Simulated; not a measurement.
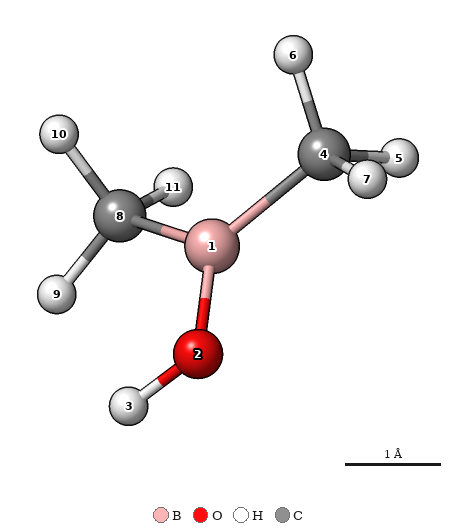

*The input geometry (ball-and-stick view, seen at a tilt; atoms are numbered from 1 in the order of the input).*

Bond lengths as drawn: B–C 1.58 to 1.59 Å, B–O 1.37 Å, C–H 1.09 to 1.10 Å and H–O 0.97 Å.

## Run report: C$_{2}$H$_{7}$BO, molecular dynamics (part 1 of 2)

C$_{2}$H$_{7}$BO, computed with RKS B3LYP-D4/6-31G*.

It belongs to a series of runs on one base structure; here: dynamics from the start. Figures and captions count atoms from 1; the log counts them from 0 in places.

### What the program printed
```
Engine: dft, x86_64-unknown-linux-gnu
Functional definition: B3LYP
  parameter a0 = 0.2
  parameter ax = 0.72
  parameter ac = 0.81
  exchange = (1 - a0 - ax)*slater_x + ax*b88_x + a0*exact_x
  correlation = (1 - ac)*vwn_rpa_c + ac*lyp_c
870 factors; integrals over basis functions are off by at most 3.7e-4 eV
mean field evaluation 1: about -4904.1992 eV, gradient 6.7e1 eV
mean field evaluation 2: about -4898.7874 eV, gradient 8.4e1 eV
mean field evaluation 4: about -4913.5332 eV, gradient 1.9e0 eV
mean field evaluation 8: about -4913.5329 eV, gradient 4.9e-2 eV
mean field -4913.53287419 eV, -180.5690026144 hartree, gradient 1.3e-5 eV, S^2 0.000000; 0 other end points of the search recorded, 0 dependent functions left out
the calculation of the forces begins
reference -4913.53305756 eV, -180.5690093529 hartree; 16, 16 occupied and 58, 58 virtual orbitals, 870 factors
md step     0: t =     0.00 fs  T =   400.0 K  F+E_penalty+E_count = -4913.78153478 eV  E_kin = 0.465336 eV  conserved = -4913.31619878 eV  (24 SCF iters)
these checks for a lower state are left out or cut short: starts, cluster_reference, orbital_swaps, neighbouring_geometries, increment
870 factors; integrals over basis functions are off by at most 3.7e-4 eV
mean field evaluation 16: about -4913.5343 eV, gradient 8.0e-1 eV
mean field -4913.52787604 eV, -180.5688189357 hartree, gradient 6.9e-5 eV, S^2 0.000000; 0 other end points of the search recorded, 0 dependent functions left out
the calculation of the forces begins
reference -4913.52805966 eV, -180.5688256836 hartree; 16, 16 occupied and 58, 58 virtual orbitals, 870 factors
md step     1: t =     0.50 fs  T =   395.6 K  F+E_penalty+E_count = -4913.77643571 eV  E_kin = 0.460273 eV  conserved = -4913.31616266 eV  (25 SCF iters)
[... from here on the SCF iterations and repeated set-up lines of each step are left out, up to the last step ...]
md step     2: t =     1.00 fs  T =   382.8 K  F+E_penalty+E_count = -4913.76144357 eV  E_kin = 0.445369 eV  conserved = -4913.31607476 eV  (25 SCF iters)
md step     3: t =     1.50 fs  T =   362.7 K  F+E_penalty+E_count = -4913.73792394 eV  E_kin = 0.421979 eV  conserved = -4913.31594539 eV  (25 SCF iters)
md step     4: t =     2.00 fs  T =   337.1 K  F+E_penalty+E_count = -4913.70790606 eV  E_kin = 0.392117 eV  conserved = -4913.31578881 eV  (25 SCF iters)
md step     5: t =     2.50 fs  T =   307.9 K  F+E_penalty+E_count = -4913.67385855 eV  E_kin = 0.358237 eV  conserved = -4913.31562121 eV  (25 SCF iters)
md step     6: t =     3.00 fs  T =   277.6 K  F+E_penalty+E_count = -4913.63843230 eV  E_kin = 0.322973 eV  conserved = -4913.31545895 eV  (25 SCF iters)
md step     7: t =     3.50 fs  T =   248.3 K  F+E_penalty+E_count = -4913.60419964 eV  E_kin = 0.288883 eV  conserved = -4913.31531691 eV  (25 SCF iters)
md step     8: t =     4.00 fs  T =   222.0 K  F+E_penalty+E_count = -4913.57341868 eV  E_kin = 0.258212 eV  conserved = -4913.31520621 eV  (25 SCF iters)
md step     9: t =     4.50 fs  T =   200.0 K  F+E_penalty+E_count = -4913.54785165 eV  E_kin = 0.232718 eV  conserved = -4913.31513401 eV  (22 SCF iters)
md step    10: t =     5.00 fs  T =   183.6 K  F+E_penalty+E_count = -4913.52865112 eV  E_kin = 0.213548 eV  conserved = -4913.31510276 eV  (22 SCF iters)
md step    11: t =     5.50 fs  T =   173.0 K  F+E_penalty+E_count = -4913.51632003 eV  E_kin = 0.201209 eV  conserved = -4913.31511068 eV  (21 SCF iters)
md step    12: t =     6.00 fs  T =   168.1 K  F+E_penalty+E_count = -4913.51073833 eV  E_kin = 0.195586 eV  conserved = -4913.31515274 eV  (22 SCF iters)
md step    13: t =     6.50 fs  T =   168.5 K  F+E_penalty+E_count = -4913.51124149 eV  E_kin = 0.196020 eV  conserved = -4913.31522186 eV  (22 SCF iters)
md step    14: t =     7.00 fs  T =   173.1 K  F+E_penalty+E_count = -4913.51673383 eV  E_kin = 0.201424 eV  conserved = -4913.31530956 eV  (22 SCF iters)
md step    15: t =     7.50 fs  T =   180.9 K  F+E_penalty+E_count = -4913.52582271 eV  E_kin = 0.210416 eV  conserved = -4913.31540698 eV  (25 SCF iters)
md step    16: t =     8.00 fs  T =   190.4 K  F+E_penalty+E_count = -4913.53696118 eV  E_kin = 0.221456 eV  conserved = -4913.31550498 eV  (25 SCF iters)
md step    17: t =     8.50 fs  T =   200.3 K  F+E_penalty+E_count = -4913.54859304 eV  E_kin = 0.232998 eV  conserved = -4913.31559514 eV  (25 SCF iters)
md step    18: t =     9.00 fs  T =   209.4 K  F+E_penalty+E_count = -4913.55929157 eV  E_kin = 0.243622 eV  conserved = -4913.31566915 eV  (25 SCF iters)
md step    19: t =     9.50 fs  T =   216.8 K  F+E_penalty+E_count = -4913.56788868 eV  E_kin = 0.252169 eV  conserved = -4913.31572002 eV  (25 SCF iters)
md step    20: t =    10.00 fs  T =   221.6 K  F+E_penalty+E_count = -4913.57358295 eV  E_kin = 0.257840 eV  conserved = -4913.31574264 eV  (25 SCF iters)
md step    21: t =    10.50 fs  T =   223.7 K  F+E_penalty+E_count = -4913.57601613 eV  E_kin = 0.260281 eV  conserved = -4913.31573540 eV  (25 SCF iters)
md step    22: t =    11.00 fs  T =   223.2 K  F+E_penalty+E_count = -4913.57530043 eV  E_kin = 0.259601 eV  conserved = -4913.31569979 eV  (25 SCF iters)
md step    23: t =    11.50 fs  T =   220.4 K  F+E_penalty+E_count = -4913.57198691 eV  E_kin = 0.256345 eV  conserved = -4913.31564213 eV  (25 SCF iters)
md step    24: t =    12.00 fs  T =   216.1 K  F+E_penalty+E_count = -4913.56696326 eV  E_kin = 0.251390 eV  conserved = -4913.31557301 eV  (25 SCF iters)
md step    25: t =    12.50 fs  T =   211.3 K  F+E_penalty+E_count = -4913.56128812 eV  E_kin = 0.245782 eV  conserved = -4913.31550563 eV  (25 SCF iters)
md step    26: t =    13.00 fs  T =   206.8 K  F+E_penalty+E_count = -4913.55598585 eV  E_kin = 0.240532 eV  conserved = -4913.31545349 eV  (25 SCF iters)
md step    27: t =    13.50 fs  T =   203.2 K  F+E_penalty+E_count = -4913.55184192 eV  E_kin = 0.236415 eV  conserved = -4913.31542661 eV  (25 SCF iters)
md step    28: t =    14.00 fs  T =   201.0 K  F+E_penalty+E_count = -4913.54924977 eV  E_kin = 0.233821 eV  conserved = -4913.31542905 eV  (25 SCF iters)
md step    29: t =    14.50 fs  T =   200.0 K  F+E_penalty+E_count = -4913.54814986 eV  E_kin = 0.232692 eV  conserved = -4913.31545756 eV  (25 SCF iters)
md step    30: t =    15.00 fs  T =   199.9 K  F+E_penalty+E_count = -4913.54807959 eV  E_kin = 0.232577 eV  conserved = -4913.31550274 eV  (25 SCF iters)
md step    31: t =    15.50 fs  T =   200.1 K  F+E_penalty+E_count = -4913.54831847 eV  E_kin = 0.232767 eV  conserved = -4913.31555153 eV  (25 SCF iters)
md step    32: t =    16.00 fs  T =   199.9 K  F+E_penalty+E_count = -4913.54808682 eV  E_kin = 0.232496 eV  conserved = -4913.31559127 eV  (25 SCF iters)
md step    33: t =    16.50 fs  T =   198.7 K  F+E_penalty+E_count = -4913.54674111 eV  E_kin = 0.231128 eV  conserved = -4913.31561264 eV  (25 SCF iters)
md step    34: t =    17.00 fs  T =   196.3 K  F+E_penalty+E_count = -4913.54391814 eV  E_kin = 0.228306 eV  conserved = -4913.31561169 eV  (25 SCF iters)
md step    35: t =    17.50 fs  T =   192.6 K  F+E_penalty+E_count = -4913.53959978 eV  E_kin = 0.224010 eV  conserved = -4913.31558946 eV  (25 SCF iters)
md step    36: t =    18.00 fs  T =   187.9 K  F+E_penalty+E_count = -4913.53409876 eV  E_kin = 0.218548 eV  conserved = -4913.31555116 eV  (25 SCF iters)
md step    37: t =    18.50 fs  T =   182.6 K  F+E_penalty+E_count = -4913.52798352 eV  E_kin = 0.212480 eV  conserved = -4913.31550365 eV  (25 SCF iters)
md step    38: t =    19.00 fs  T =   177.5 K  F+E_penalty+E_count = -4913.52197372 eV  E_kin = 0.206520 eV  conserved = -4913.31545393 eV  (25 SCF iters)
md step    39: t =    19.50 fs  T =   173.1 K  F+E_penalty+E_count = -4913.51683325 eV  E_kin = 0.201426 eV  conserved = -4913.31540773 eV  (25 SCF iters)
md step    40: t =    20.00 fs  T =   170.1 K  F+E_penalty+E_count = -4913.51327998 eV  E_kin = 0.197911 eV  conserved = -4913.31536916 eV  (25 SCF iters)
md step    41: t =    20.50 fs  T =   169.0 K  F+E_penalty+E_count = -4913.51191866 eV  E_kin = 0.196578 eV  conserved = -4913.31534110 eV  (25 SCF iters)
md step    42: t =    21.00 fs  T =   170.1 K  F+E_penalty+E_count = -4913.51319380 eV  E_kin = 0.197868 eV  conserved = -4913.31532566 eV  (25 SCF iters)
md step    43: t =    21.50 fs  T =   173.7 K  F+E_penalty+E_count = -4913.51735547 eV  E_kin = 0.202031 eV  conserved = -4913.31532453 eV  (25 SCF iters)
md step    44: t =    22.00 fs  T =   179.7 K  F+E_penalty+E_count = -4913.52443178 eV  E_kin = 0.209093 eV  conserved = -4913.31533918 eV  (25 SCF iters)
md step    45: t =    22.50 fs  T =   188.1 K  F+E_penalty+E_count = -4913.53420595 eV  E_kin = 0.218835 eV  conserved = -4913.31537079 eV  (25 SCF iters)
md step    46: t =    23.00 fs  T =   198.4 K  F+E_penalty+E_count = -4913.54620022 eV  E_kin = 0.230781 eV  conserved = -4913.31541967 eV  (25 SCF iters)
md step    47: t =    23.50 fs  T =   209.9 K  F+E_penalty+E_count = -4913.55967329 eV  E_kin = 0.244189 eV  conserved = -4913.31548474 eV  (25 SCF iters)
md step    48: t =    24.00 fs  T =   221.8 K  F+E_penalty+E_count = -4913.57363886 eV  E_kin = 0.258075 eV  conserved = -4913.31556336 eV  (25 SCF iters)
md step    49: t =    24.50 fs  T =   233.2 K  F+E_penalty+E_count = -4913.58691063 eV  E_kin = 0.271260 eV  conserved = -4913.31565087 eV  (25 SCF iters)
md step    50: t =    25.00 fs  T =   242.8 K  F+E_penalty+E_count = -4913.59817779 eV  E_kin = 0.282437 eV  conserved = -4913.31574055 eV  (25 SCF iters)
md step    51: t =    25.50 fs  T =   249.5 K  F+E_penalty+E_count = -4913.60611104 eV  E_kin = 0.290287 eV  conserved = -4913.31582408 eV  (25 SCF iters)
md step    52: t =    26.00 fs  T =   252.4 K  F+E_penalty+E_count = -4913.60949421 eV  E_kin = 0.293602 eV  conserved = -4913.31589189 eV  (25 SCF iters)
md step    53: t =    26.50 fs  T =   250.5 K  F+E_penalty+E_count = -4913.60737389 eV  E_kin = 0.291440 eV  conserved = -4913.31593414 eV  (25 SCF iters)
md step    54: t =    27.00 fs  T =   243.5 K  F+E_penalty+E_count = -4913.59921252 eV  E_kin = 0.283271 eV  conserved = -4913.31594157 eV  (25 SCF iters)
md step    55: t =    27.50 fs  T =   231.3 K  F+E_penalty+E_count = -4913.58502744 eV  E_kin = 0.269120 eV  conserved = -4913.31590741 eV  (25 SCF iters)
md step    56: t =    28.00 fs  T =   214.6 K  F+E_penalty+E_count = -4913.56549088 eV  E_kin = 0.249662 eV  conserved = -4913.31582901 eV  (25 SCF iters)
md step    57: t =    28.50 fs  T =   194.5 K  F+E_penalty+E_count = -4913.54196449 eV  E_kin = 0.226255 eV  conserved = -4913.31570901 eV  (25 SCF iters)
md step    58: t =    29.00 fs  T =   172.7 K  F+E_penalty+E_count = -4913.51644626 eV  E_kin = 0.200889 eV  conserved = -4913.31555720 eV  (25 SCF iters)
md step    59: t =    29.50 fs  T =   151.3 K  F+E_penalty+E_count = -4913.49141225 eV  E_kin = 0.176022 eV  conserved = -4913.31538999 eV  (25 SCF iters)
md step    60: t =    30.00 fs  T =   132.7 K  F+E_penalty+E_count = -4913.46955734 eV  E_kin = 0.154329 eV  conserved = -4913.31522870 eV  (24 SCF iters)
md step    61: t =    30.50 fs  T =   118.9 K  F+E_penalty+E_count = -4913.45346055 eV  E_kin = 0.138364 eV  conserved = -4913.31509657 eV  (22 SCF iters)
md step    62: t =    31.00 fs  T =   111.9 K  F+E_penalty+E_count = -4913.44522375 eV  E_kin = 0.130209 eV  conserved = -4913.31501440 eV  (22 SCF iters)
md step    63: t =    31.50 fs  T =   112.7 K  F+E_penalty+E_count = -4913.44614896 eV  E_kin = 0.131152 eV  conserved = -4913.31499650 eV  (22 SCF iters)
md step    64: t =    32.00 fs  T =   121.6 K  F+E_penalty+E_count = -4913.45651832 eV  E_kin = 0.141471 eV  conserved = -4913.31504739 eV  (22 SCF iters)
md step    65: t =    32.50 fs  T =   137.8 K  F+E_penalty+E_count = -4913.47552380 eV  E_kin = 0.160363 eV  conserved = -4913.31516084 eV  (22 SCF iters)
md step    66: t =    33.00 fs  T =   159.9 K  F+E_penalty+E_count = -4913.50136160 eV  E_kin = 0.186040 eV  conserved = -4913.31532136 eV  (25 SCF iters)
md step    67: t =    33.50 fs  T =   185.6 K  F+E_penalty+E_count = -4913.53147104 eV  E_kin = 0.215964 eV  conserved = -4913.31550731 eV  (25 SCF iters)
md step    68: t =    34.00 fs  T =   212.5 K  F+E_penalty+E_count = -4913.56287055 eV  E_kin = 0.247176 eV  conserved = -4913.31569495 eV  (25 SCF iters)
md step    69: t =    34.50 fs  T =   237.8 K  F+E_penalty+E_count = -4913.59252943 eV  E_kin = 0.276667 eV  conserved = -4913.31586231 eV  (25 SCF iters)
md step    70: t =    35.00 fs  T =   259.4 K  F+E_penalty+E_count = -4913.61771577 eV  E_kin = 0.301724 eV  conserved = -4913.31599223 eV  (25 SCF iters)
md step    71: t =    35.50 fs  T =   275.2 K  F+E_penalty+E_count = -4913.63627296 eV  E_kin = 0.320199 eV  conserved = -4913.31607362 eV  (25 SCF iters)
md step    72: t =    36.00 fs  T =   284.3 K  F+E_penalty+E_count = -4913.64679888 eV  E_kin = 0.330696 eV  conserved = -4913.31610277 eV  (24 SCF iters)
md step    73: t =    36.50 fs  T =   285.9 K  F+E_penalty+E_count = -4913.64871674 eV  E_kin = 0.332635 eV  conserved = -4913.31608178 eV  (24 SCF iters)
md step    74: t =    37.00 fs  T =   280.4 K  F+E_penalty+E_count = -4913.64224998 eV  E_kin = 0.326233 eV  conserved = -4913.31601746 eV  (24 SCF iters)
md step    75: t =    37.50 fs  T =   268.5 K  F+E_penalty+E_count = -4913.62832026 eV  E_kin = 0.312400 eV  conserved = -4913.31592007 eV  (24 SCF iters)
md step    76: t =    38.00 fs  T =   251.5 K  F+E_penalty+E_count = -4913.60839285 eV  E_kin = 0.292592 eV  conserved = -4913.31580089 eV  (25 SCF iters)
md step    77: t =    38.50 fs  T =   230.9 K  F+E_penalty+E_count = -4913.58429684 eV  E_kin = 0.268625 eV  conserved = -4913.31567165 eV  (25 SCF iters)
md step    78: t =    39.00 fs  T =   208.4 K  F+E_penalty+E_count = -4913.55803822 eV  E_kin = 0.242495 eV  conserved = -4913.31554336 eV  (25 SCF iters)
md step    79: t =    39.50 fs  T =   185.8 K  F+E_penalty+E_count = -4913.53162254 eV  E_kin = 0.216197 eV  conserved = -4913.31542584 eV  (25 SCF iters)
md step    80: t =    40.00 fs  T =   164.7 K  F+E_penalty+E_count = -4913.50689709 eV  E_kin = 0.191570 eV  conserved = -4913.31532702 eV  (25 SCF iters)
md step    81: t =    40.50 fs  T =   146.3 K  F+E_penalty+E_count = -4913.48542028 eV  E_kin = 0.170167 eV  conserved = -4913.31525290 eV  (25 SCF iters)
md step    82: t =    41.00 fs  T =   131.7 K  F+E_penalty+E_count = -4913.46836316 eV  E_kin = 0.153156 eV  conserved = -4913.31520743 eV  (25 SCF iters)
md step    83: t =    41.50 fs  T =   121.4 K  F+E_penalty+E_count = -4913.45644668 eV  E_kin = 0.141255 eV  conserved = -4913.31519194 eV  (22 SCF iters)
md step    84: t =    42.00 fs  T =   115.8 K  F+E_penalty+E_count = -4913.44991904 eV  E_kin = 0.134714 eV  conserved = -4913.31520537 eV  (22 SCF iters)
md step    85: t =    42.50 fs  T =   114.6 K  F+E_penalty+E_count = -4913.44857420 eV  E_kin = 0.133330 eV  conserved = -4913.31524394 eV  (22 SCF iters)
md step    86: t =    43.00 fs  T =   117.3 K  F+E_penalty+E_count = -4913.45181290 eV  E_kin = 0.136511 eV  conserved = -4913.31530153 eV  (22 SCF iters)
md step    87: t =    43.50 fs  T =   123.2 K  F+E_penalty+E_count = -4913.45874231 eV  E_kin = 0.143372 eV  conserved = -4913.31536987 eV  (22 SCF iters)
md step    88: t =    44.00 fs  T =   131.4 K  F+E_penalty+E_count = -4913.46830786 eV  E_kin = 0.152869 eV  conserved = -4913.31543925 eV  (24 SCF iters)
md step    89: t =    44.50 fs  T =   140.9 K  F+E_penalty+E_count = -4913.47944419 eV  E_kin = 0.163944 eV  conserved = -4913.31550027 eV  (25 SCF iters)
md step    90: t =    45.00 fs  T =   151.0 K  F+E_penalty+E_count = -4913.49122378 eV  E_kin = 0.175679 eV  conserved = -4913.31554483 eV  (25 SCF iters)
md step    91: t =    45.50 fs  T =   161.1 K  F+E_penalty+E_count = -4913.50297984 eV  E_kin = 0.187412 eV  conserved = -4913.31556833 eV  (25 SCF iters)
md step    92: t =    46.00 fs  T =   170.9 K  F+E_penalty+E_count = -4913.51437477 eV  E_kin = 0.198804 eV  conserved = -4913.31557099 eV  (25 SCF iters)
md step    93: t =    46.50 fs  T =   180.4 K  F+E_penalty+E_count = -4913.52539248 eV  E_kin = 0.209834 eV  conserved = -4913.31555859 eV  (25 SCF iters)
md step    94: t =    47.00 fs  T =   189.7 K  F+E_penalty+E_count = -4913.53624605 eV  E_kin = 0.220704 eV  conserved = -4913.31554164 eV  (25 SCF iters)
md step    95: t =    47.50 fs  T =   199.2 K  F+E_penalty+E_count = -4913.54721415 eV  E_kin = 0.231681 eV  conserved = -4913.31553295 eV  (25 SCF iters)
md step    96: t =    48.00 fs  T =   208.8 K  F+E_penalty+E_count = -4913.55844391 eV  E_kin = 0.242900 eV  conserved = -4913.31554409 eV  (25 SCF iters)
md step    97: t =    48.50 fs  T =   218.5 K  F+E_penalty+E_count = -4913.56977558 eV  E_kin = 0.254194 eV  conserved = -4913.31558170 eV  (25 SCF iters)
md step    98: t =    49.00 fs  T =   227.8 K  F+E_penalty+E_count = -4913.58064625 eV  E_kin = 0.265002 eV  conserved = -4913.31564415 eV  (25 SCF iters)
md step    99: t =    49.50 fs  T =   235.9 K  F+E_penalty+E_count = -4913.59011464 eV  E_kin = 0.274393 eV  conserved = -4913.31572175 eV  (25 SCF iters)
md step   100: t =    50.00 fs  T =   241.7 K  F+E_penalty+E_count = -4913.59701152 eV  E_kin = 0.281213 eV  conserved = -4913.31579875 eV  (25 SCF iters)
md step   101: t =    50.50 fs  T =   244.4 K  F+E_penalty+E_count = -4913.60018411 eV  E_kin = 0.284327 eV  conserved = -4913.31585699 eV  (24 SCF iters)
md step   102: t =    51.00 fs  T =   243.2 K  F+E_penalty+E_count = -4913.59877392 eV  E_kin = 0.282893 eV  conserved = -4913.31588071 eV  (25 SCF iters)
md step   103: t =    51.50 fs  T =   237.8 K  F+E_penalty+E_count = -4913.59245661 eV  E_kin = 0.276596 eV  conserved = -4913.31586070 eV  (25 SCF iters)
md step   104: t =    52.00 fs  T =   228.5 K  F+E_penalty+E_count = -4913.58158387 eV  E_kin = 0.265788 eV  conserved = -4913.31579624 eV  (25 SCF iters)
md step   105: t =    52.50 fs  T =   216.2 K  F+E_penalty+E_count = -4913.56719480 eV  E_kin = 0.251500 eV  conserved = -4913.31569513 eV  (25 SCF iters)
md step   106: t =    53.00 fs  T =   202.3 K  F+E_penalty+E_count = -4913.55089547 eV  E_kin = 0.235324 eV  conserved = -4913.31557158 eV  (25 SCF iters)
md step   107: t =    53.50 fs  T =   188.4 K  F+E_penalty+E_count = -4913.53463491 eV  E_kin = 0.219191 eV  conserved = -4913.31544394 eV  (25 SCF iters)
md step   108: t =    54.00 fs  T =   176.3 K  F+E_penalty+E_count = -4913.52042144 eV  E_kin = 0.205090 eV  conserved = -4913.31533099 eV  (25 SCF iters)
md step   109: t =    54.50 fs  T =   167.4 K  F+E_penalty+E_count = -4913.51003282 eV  E_kin = 0.194784 eV  conserved = -4913.31524846 eV  (25 SCF iters)
md step   110: t =    55.00 fs  T =   162.9 K  F+E_penalty+E_count = -4913.50477037 eV  E_kin = 0.189564 eV  conserved = -4913.31520672 eV  (22 SCF iters)
md step   111: t =    55.50 fs  T =   163.4 K  F+E_penalty+E_count = -4913.50529454 eV  E_kin = 0.190085 eV  conserved = -4913.31520970 eV  (21 SCF iters)
md step   112: t =    56.00 fs  T =   168.7 K  F+E_penalty+E_count = -4913.51156239 eV  E_kin = 0.196308 eV  conserved = -4913.31525451 eV  (22 SCF iters)
md step   113: t =    56.50 fs  T =   178.4 K  F+E_penalty+E_count = -4913.52287020 eV  E_kin = 0.207538 eV  conserved = -4913.31533255 eV  (24 SCF iters)
md step   114: t =    57.00 fs  T =   191.3 K  F+E_penalty+E_count = -4913.53798596 eV  E_kin = 0.222555 eV  conserved = -4913.31543119 eV  (24 SCF iters)
md step   115: t =    57.50 fs  T =   206.1 K  F+E_penalty+E_count = -4913.55534421 eV  E_kin = 0.239808 eV  conserved = -4913.31553604 eV  (24 SCF iters)
md step   116: t =    58.00 fs  T =   221.5 K  F+E_penalty+E_count = -4913.57326841 eV  E_kin = 0.257635 eV  conserved = -4913.31563336 eV  (24 SCF iters)
md step   117: t =    58.50 fs  T =   235.9 K  F+E_penalty+E_count = -4913.59018547 eV  E_kin = 0.274473 eV  conserved = -4913.31571241 eV  (25 SCF iters)
md step   118: t =    59.00 fs  T =   248.5 K  F+E_penalty+E_count = -4913.60479967 eV  E_kin = 0.289034 eV  conserved = -4913.31576603 eV  (25 SCF iters)
md step   119: t =    59.50 fs  T =   258.2 K  F+E_penalty+E_count = -4913.61620633 eV  E_kin = 0.300415 eV  conserved = -4913.31579171 eV  (25 SCF iters)
md step   120: t =    60.00 fs  T =   264.9 K  F+E_penalty+E_count = -4913.62393266 eV  E_kin = 0.308141 eV  conserved = -4913.31579201 eV  (25 SCF iters)
md step   121: t =    60.50 fs  T =   268.3 K  F+E_penalty+E_count = -4913.62790615 eV  E_kin = 0.312133 eV  conserved = -4913.31577269 eV  (25 SCF iters)
md step   122: t =    61.00 fs  T =   268.7 K  F+E_penalty+E_count = -4913.62836814 eV  E_kin = 0.312627 eV  conserved = -4913.31574157 eV  (25 SCF iters)
```

Time and hardware: the B3LYP-D4/6-31G* dynamics run behind this (11 atoms in its input) needed 4.6 min of wall time on one thread of Intel Xeon 6975P-C (Granite Rapids), with a peak memory of 0.15 GiB. Launch command: `dft run input.yaml --threads 1 --pin off --max-ram 2048MiB --backend cpu --events-out ev --progress --plain --runs-dir out`. The host was shared with other jobs. The program was a development build.
